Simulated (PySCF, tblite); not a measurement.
# HF: metal-cation adducts

What do calculations give for the metal-cation adducts of HF (`F`)?

Programs: tblite 0.8.0 and PySCF 2.14.0, with routines of our own; each step states its level. All values are computed. Atoms count from 0.

### 1 The starting structure

2 atoms, charge 0, multiplicity 1; geometry from: start built from the parent or by distance geometry.

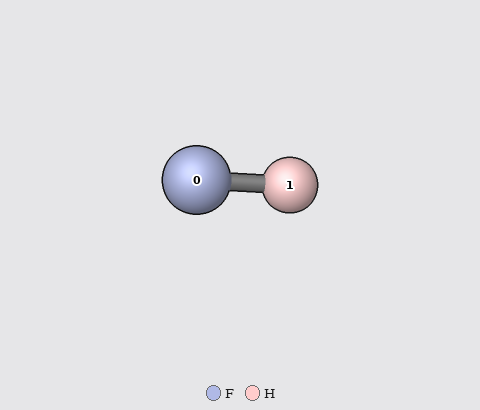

The starting geometry (fluorine light blue, hydrogen pink).

### 2 Geometry optimisation with GFN2-xTB

The job: settings as JSON, then the geometry in Å.

```
{"job": {"kind": "relax", "xc": "GFN2-xTB", "basis": "xTB"}, "charge": 0, "multiplicity": 1}
F      0.504000    -0.006100    -0.005300
H     -0.498500     0.008700    -0.023000
```

Command:

```bash
OMP_NUM_THREADS=1 python redox_run.py task.json out
```

One launch serves the whole session: the jobs run in the order shown.

Output:

```text
step      E/eV     max force
  0    -142.02207    2.539
  1    -142.12152    0.111
  2    -142.12162    0.041
  3    -142.12164    0.000
```

The steps of the relaxation:

| step | energy from step 0 (eV) | largest force (eV/Å) |
| --- | --- | --- |
| 0 | 0.0000 | 2.5387 |
| 1 | -0.0994 | 0.1110 |
| 2 | -0.0995 | 0.0410 |
| 3 | -0.0996 | 0.0000 |

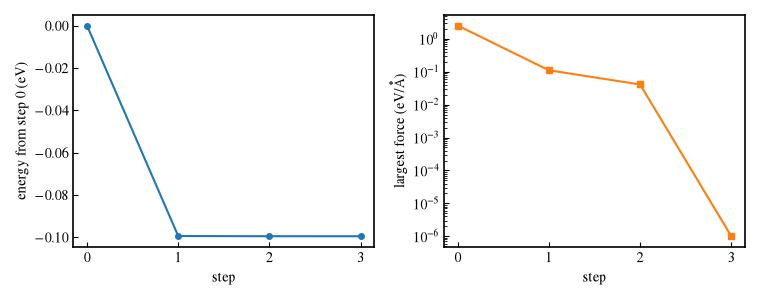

Energy and force, step by step.

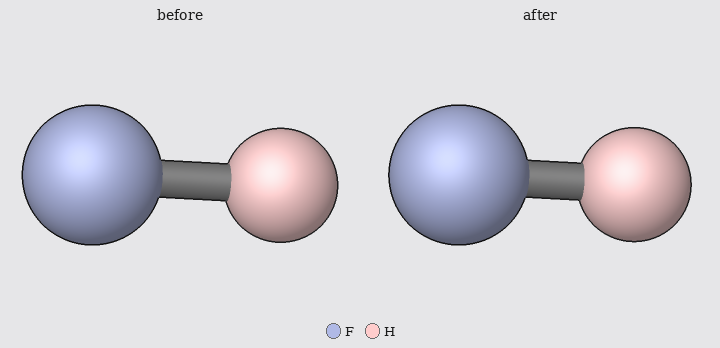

Before and after, at one scale.

The bond:

| bond | before (Å) | after (Å) | change (Å) |
| --- | --- | --- | --- |
| F0–H1 | 1.003 | 0.932 | -0.070 |

The next job starts from the end point, and lists it.

### 3 Vibrational analysis with GFN2-xTB

The job: settings as JSON, then the geometry in Å.

```
{"job": {"kind": "ir", "xc": "GFN2-xTB", "basis": "xTB"}, "charge": 0, "multiplicity": 1}
F      0.468847    -0.005600    -0.005904
H     -0.463333     0.008136    -0.022394
```

Output:

```text
mode    cm-1     km/mol
  1    3763.5     72.00
ZPE 22.511  H(298)-E 31.187  G(298)-E -20.652 kJ/mol  S 173.87 J/(mol K)
```

The strongest bands and the atoms that carry them (share of the mass-weighted mode):

| cm⁻¹ | km/mol | atoms |
| --- | --- | --- |
| 3764 | 72.0 | H1 95 % |

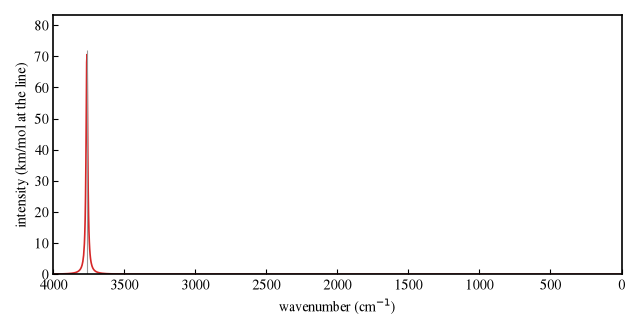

The infrared spectrum from these modes, unscaled. Lines are broadened to a width of 14 cm⁻¹ (Lorentzian).

### 4 Geometry optimisation at PBE0-D3(BJ)/def2-SVP

The job: settings as JSON, then the geometry in Å.

```
{"job": {"xc": "PBE0", "basis": "def2-SVP", "d3": "d3bj", "grid": 1, "kind": "geom"}, "charge": 0, "multiplicity": 1}
F      0.468847    -0.005600    -0.005904
H     -0.463333     0.008136    -0.022394
```

Output:

```text
step   0  E = -100.25826600  max force = 0.013727
step   1  E = -100.25847851  max force = 0.001176
step   2  E = -100.25848107  max force = 0.000073
optimisation converged
```

Wall time 0.62 s (1 thread of Arm Neoverse V1, shared host).

Step by step:

| step | energy from step 0 (eV) | largest force component (eV/Å) |
| --- | --- | --- |
| 0 | 0.0000 | 0.7059 |
| 1 | -0.0058 | 0.0605 |
| 2 | -0.0059 | 0.0038 |

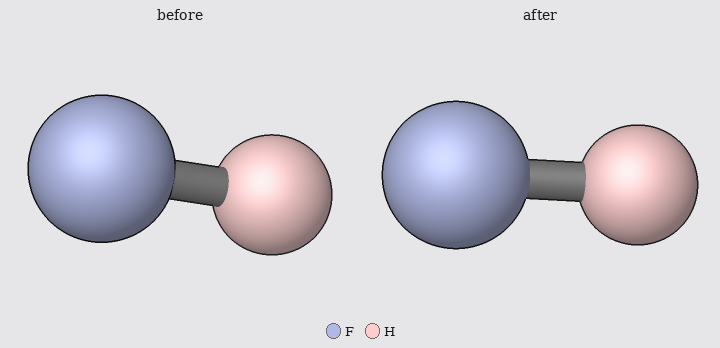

The geometry before (left) and after (right).

The bond:

| bond | before (Å) | after (Å) | change (Å) |
| --- | --- | --- | --- |
| F0–H1 | 0.932 | 0.920 | -0.012 |

The next job starts from the end point, and lists it.

| at the end point | value |
| --- | --- |
| point group (found at 0.08 Å tolerance) | Cinfv |
| rotational constants (GHz, main isotopes) | 623.6, 623.6 |
| dipole moment (D) | 1.86 |

### 5 Harmonic vibrations (HF): PBE0-D3(BJ)/def2-SVP

The job: settings as JSON, then the geometry in Å.

```
{"job": {"xc": "PBE0", "basis": "def2-SVP", "d3": "d3bj", "grid": 2, "kind": "hessian"}, "charge": 0, "multiplicity": 1}
F      0.447419    -0.076516     0.074813
H     -0.441905     0.079052    -0.103111
```

Output:

```text
coarse grid: 1712 points
cycle   1  E = -100.2021441063  dE = -3.788e-02  |g| = 5.269e-01  |ddm| = 1.012e+00
cycle   2  E = -100.1876790895  dE =  1.447e-02  |g| = 6.302e-01  |ddm| = 6.421e-01
cycle   3  E = -100.2479157986  dE = -6.024e-02  |g| = 1.584e-02  |ddm| = 3.380e-01
cycle   4  E = -100.2479515500  dE = -3.575e-05  |g| = 2.360e-03  |ddm| = 8.640e-03
cycle   5  E = -100.2479523423  dE = -7.923e-07  |g| = 1.316e-04  |ddm| = 1.220e-03
final grid: 16976 points
cycle   6  E = -100.2584527926  dE = -9.418e-06  |g| = 2.208e-03  |ddm| = 6.985e-03
cycle   7  E = -100.2584525625  dE =  2.301e-07  |g| = 2.576e-03  |ddm| = 2.475e-03
cycle   8  E = -100.2584535641  dE = -1.002e-06  |g| = 2.408e-05  |ddm| = 1.349e-03
cycle   9  E = -100.2584535642  dE = -1.523e-10  |g| = 3.698e-06  |ddm| = 2.522e-05
cycle  10  E = -100.2584535642  dE = -2.885e-12  |g| = 4.759e-07  |ddm| = 3.401e-06
converged SCF energy = -100.2584535642

mode    cm-1
  1    4159.4
ZPE 24.879  H(298)-E 33.555  G(298)-E -18.218 kJ/mol  S 173.65 J/(mol K)
```

Wall time 0.62 s (1 thread of Arm Neoverse V1, shared host).

Zero-point energy 24.88 kJ/mol (xTB gave 22.51).

### 6 Single point (HF): wB97X-D3(BJ)/def2-TZVP

Geometry: PBE0-D3(BJ)/def2-SVP.

The job: settings as JSON, then the geometry in Å.

```
{"job": {"kind": "sp", "xc": "wB97X", "basis": "def2-TZVP", "d3": "d3bj", "grid": 2}, "charge": 0, "multiplicity": 1}
F      0.447419    -0.076516     0.074813
H     -0.441905     0.079052    -0.103111
```

Output:

```text
coarse grid: 1712 points
cycle   1  E = -100.4578486947  dE = -9.540e-02  |g| = 4.711e-01  |ddm| = 6.612e-01
cycle   2  E = -100.4648123256  dE = -6.964e-03  |g| = 4.817e-01  |ddm| = 4.108e-01
cycle   3  E = -100.4941306717  dE = -2.932e-02  |g| = 2.474e-02  |ddm| = 1.725e-01
cycle   4  E = -100.4942017424  dE = -7.107e-05  |g| = 4.846e-03  |ddm| = 9.755e-03
cycle   5  E = -100.4942061868  dE = -4.444e-06  |g| = 4.529e-04  |ddm| = 4.297e-03
final grid: 16976 points
cycle   6  E = -100.4955121134  dE = -2.075e-05  |g| = 7.407e-03  |ddm| = 5.805e-03
cycle   7  E = -100.4955121287  dE = -1.525e-08  |g| = 7.426e-03  |ddm| = 5.214e-03
cycle   8  E = -100.4955188920  dE = -6.763e-06  |g| = 1.445e-04  |ddm| = 2.561e-03
cycle   9  E = -100.4955188999  dE = -7.859e-09  |g| = 3.315e-05  |ddm| = 1.263e-04
converged SCF energy = -100.4955188999
```

Run time: 0.2 s. Hardware: 1 thread of Arm Neoverse V1, shared host.

### 7 Relaxing the molecule with GFN2-xTB

This step treats KHF+, `F.[K+]`.

The job: settings as JSON, then the geometry in Å.

```
{"job": {"kind": "relax", "xc": "GFN2-xTB", "basis": "xTB"}, "charge": 1, "multiplicity": 1}
F      0.463700    -0.082600     0.069500
H     -0.452600     0.087700    -0.126100
K      3.131000    -0.400100     0.572800
```

Output:

```text
step      E/eV     max force
  0    -137.77364    0.421
  1    -137.77549    0.172
  2    -137.77617    0.158
  3    -137.80807    1.117
  4    -137.81875    0.963
  5    -137.82842    0.640
  6    -137.83213    0.105
  7    -137.83239    0.055
  8    -137.83252    0.062
  9    -137.83269    0.066
 10    -137.83315    0.067
 11    -137.83374    0.053
 12    -137.83411    0.011
 13    -137.83415    0.007
```

The steps of the relaxation:

| step | energy from step 0 (eV) | largest force (eV/Å) |
| --- | --- | --- |
| 0 | 0.0000 | 0.4208 |
| 1 | -0.0018 | 0.1716 |
| 2 | -0.0025 | 0.1585 |
| 3 | -0.0344 | 1.1174 |
| 4 | -0.0451 | 0.9630 |
| 5 | -0.0548 | 0.6396 |
| 6 | -0.0585 | 0.1048 |
| 7 | -0.0588 | 0.0545 |
| 8 | -0.0589 | 0.0622 |
| 9 | -0.0591 | 0.0661 |
| 10 | -0.0595 | 0.0672 |
| 11 | -0.0601 | 0.0530 |
| 12 | -0.0605 | 0.0112 |
| 13 | -0.0605 | 0.0071 |

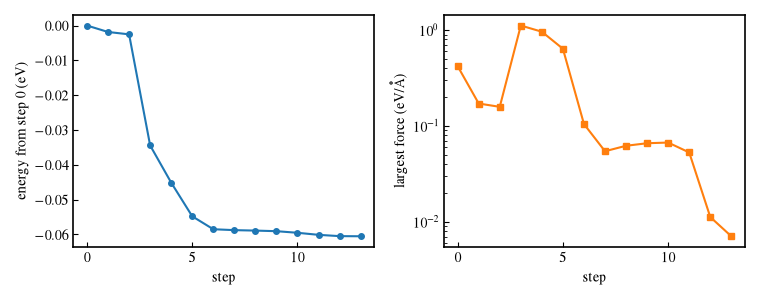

Energy and force, step by step.

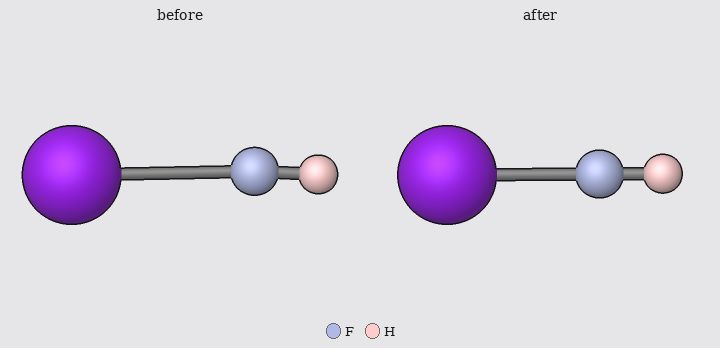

The geometry before (left) and after (right).

Distances of close pairs at the start and the end, largest changes first:

| bond | before (Å) | after (Å) | change (Å) |
| --- | --- | --- | --- |
| F0–K2 | 2.733 | 2.277 | -0.456 |
| F0–H1 | 0.952 | 0.946 | -0.007 |

The next job starts from the end point, and lists it.

### 8 Harmonic vibrations with GFN2-xTB

The job: settings as JSON, then the geometry in Å.

```
{"job": {"kind": "ir", "xc": "GFN2-xTB", "basis": "xTB"}, "charge": 1, "multiplicity": 1}
F      0.615200    -0.075069     0.088614
H     -0.305151     0.048128    -0.090117
K      2.831972    -0.368075     0.517723
```

Output:

```text
mode    cm-1     km/mol
  1     164.4      6.46
  2     372.0    429.48
  3     372.2    429.48
  4    3572.7    232.38
ZPE 26.804  H(298)-E 38.877  G(298)-E -33.823 kJ/mol  S 243.84 J/(mol K)
```

Which atoms move in the most intense modes:

| cm⁻¹ | km/mol | atoms |
| --- | --- | --- |
| 164 | 6.5 | F0 63 %, K2 34 % |
| 372 | 429.5 | H1 90 % |
| 372 | 429.5 | H1 90 % |
| 3573 | 232.4 | H1 95 % |

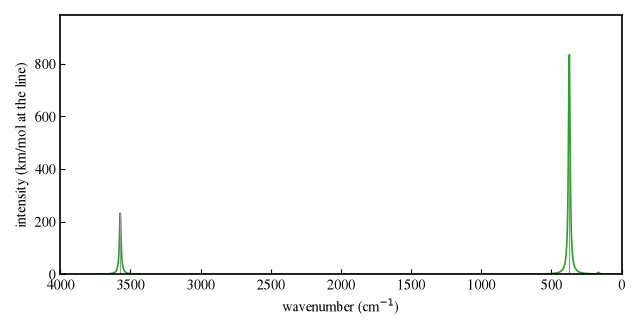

The infrared spectrum from these modes, unscaled. Lines are broadened to a width of 14 cm⁻¹ (Lorentzian).

### 9 Relaxing the molecule at PBE0-D3(BJ)/def2-SVP

This step treats KHF+, `F.[K+]`.

The job: settings as JSON, then the geometry in Å.

```
{"job": {"xc": "PBE0", "basis": "def2-SVP", "d3": "d3bj", "grid": 1, "kind": "geom"}, "charge": 1, "multiplicity": 1}
F      0.615200    -0.075069     0.088614
H     -0.305151     0.048128    -0.090117
K      2.831972    -0.368075     0.517723
```

Output:

```text
step   0  E = -699.78587745  max force = 0.031605
step   1  E = -699.78901228  max force = 0.001953
step   2  E = -699.78901473  max force = 0.000248
optimisation converged
```

It took 1.1 s on 1 thread of Arm Neoverse V1, shared host.

The steps of the relaxation:

| step | energy from step 0 (eV) | largest force component (eV/Å) |
| --- | --- | --- |
| 0 | 0.0000 | 1.6252 |
| 1 | -0.0853 | 0.1004 |
| 2 | -0.0854 | 0.0128 |

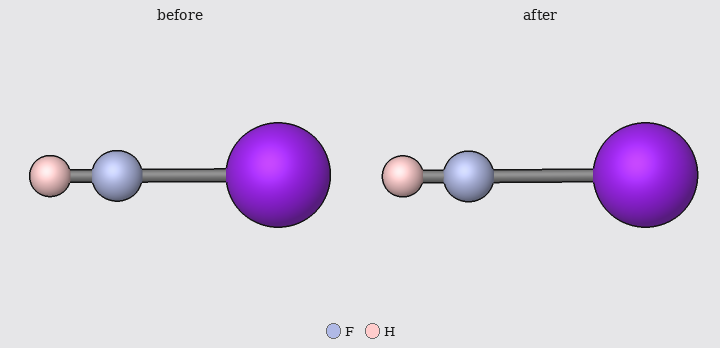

The geometry before (left) and after (right).

Distances of close pairs at the start and the end, largest changes first:

| bond | before (Å) | after (Å) | change (Å) |
| --- | --- | --- | --- |
| F0–K2 | 2.277 | 2.499 | +0.222 |
| F0–H1 | 0.946 | 0.929 | -0.016 |

The end geometry stands in the next job.

| at the end point | value |
| --- | --- |
| point group (found at 0.08 Å tolerance) | Cinfv |
| rotational constants (GHz, main isotopes) | 5.844, 5.844 |

### 10 Harmonic vibrations (KHF+): PBE0-D3(BJ)/def2-SVP

The job: settings as JSON, then the geometry in Å.

```
{"job": {"xc": "PBE0", "basis": "def2-SVP", "d3": "d3bj", "grid": 2, "kind": "hessian"}, "charge": 1, "multiplicity": 1}
F      0.537347    -0.068514     0.074153
H     -0.366253     0.056050    -0.103337
K      2.970966    -0.382462     0.545370
```

Output:

```text
coarse grid: 4120 points
cycle   1  E = -699.7493558094  dE =  9.235e-02  |g| = 4.630e-01  |ddm| = 1.474e+00
cycle   2  E = -699.7339800756  dE =  1.538e-02  |g| = 5.725e-01  |ddm| = 5.484e-01
cycle   3  E = -699.7842511718  dE = -5.027e-02  |g| = 2.132e-02  |ddm| = 3.005e-01
cycle   4  E = -699.7843175164  dE = -6.634e-05  |g| = 2.000e-03  |ddm| = 1.150e-02
cycle   5  E = -699.7843182151  dE = -6.987e-07  |g| = 1.508e-04  |ddm| = 1.440e-03
final grid: 29656 points
cycle   6  E = -699.7889720832  dE = -2.757e-05  |g| = 2.018e-03  |ddm| = 8.906e-03
cycle   7  E = -699.7889721148  dE = -3.168e-08  |g| = 2.055e-03  |ddm| = 1.940e-03
cycle   8  E = -699.7889727470  dE = -6.321e-07  |g| = 2.412e-04  |ddm| = 1.134e-03
cycle   9  E = -699.7889727558  dE = -8.803e-09  |g| = 2.424e-05  |ddm| = 1.340e-04
cycle  10  E = -699.7889727559  dE = -1.151e-10  |g| = 2.369e-06  |ddm| = 1.995e-05
cycle  11  E = -699.7889727559  dE =  3.411e-13  |g| = 3.258e-07  |ddm| = 2.431e-06
converged SCF energy = -699.7889727559

mode    cm-1
  1     212.3
  2     244.4
  3     250.6
  4    4040.5
ZPE 28.398  H(298)-E 41.070  G(298)-E -33.206 kJ/mol  S 249.12 J/(mol K)
```

Run time: 4.1 s. Hardware: 1 thread of Arm Neoverse V1, shared host; peak memory 0.49 GiB.

Zero-point energy 28.40 kJ/mol (xTB gave 26.80).

### 11 Single point (KHF+): wB97X-D3(BJ)/def2-TZVP

Geometry: PBE0-D3(BJ)/def2-SVP.

The job: settings as JSON, then the geometry in Å.

```
{"job": {"kind": "sp", "xc": "wB97X", "basis": "def2-TZVP", "d3": "d3bj", "grid": 2}, "charge": 1, "multiplicity": 1}
F      0.537347    -0.068514     0.074153
H     -0.366253     0.056050    -0.103337
K      2.970966    -0.382462     0.545370
```

Output:

```text
coarse grid: 4120 points
cycle   1  E = -700.2334807516  dE =  2.848e-02  |g| = 4.455e-01  |ddm| = 1.063e+00
cycle   2  E = -700.2399427855  dE = -6.462e-03  |g| = 4.427e-01  |ddm| = 3.449e-01
cycle   3  E = -700.2647198931  dE = -2.478e-02  |g| = 2.686e-02  |ddm| = 1.529e-01
cycle   4  E = -700.2648130972  dE = -9.320e-05  |g| = 4.052e-03  |ddm| = 1.250e-02
cycle   5  E = -700.2648175450  dE = -4.448e-06  |g| = 5.899e-04  |ddm| = 4.137e-03
final grid: 29656 points
cycle   6  E = -700.2646120001  dE = -6.193e-05  |g| = 7.647e-03  |ddm| = 1.121e-02
cycle   7  E = -700.2646125510  dE = -5.509e-07  |g| = 7.517e-03  |ddm| = 5.111e-03
cycle   8  E = -700.2646194606  dE = -6.910e-06  |g| = 2.722e-04  |ddm| = 2.492e-03
cycle   9  E = -700.2646194848  dE = -2.423e-08  |g| = 6.122e-05  |ddm| = 2.185e-04
cycle  10  E = -700.2646194862  dE = -1.394e-09  |g| = 1.460e-05  |ddm| = 5.913e-05
converged SCF energy = -700.2646194862
```

Run time: 0.62 s. Hardware: 1 thread of Arm Neoverse V1, shared host.

(Part 1 of 3 ends here.)
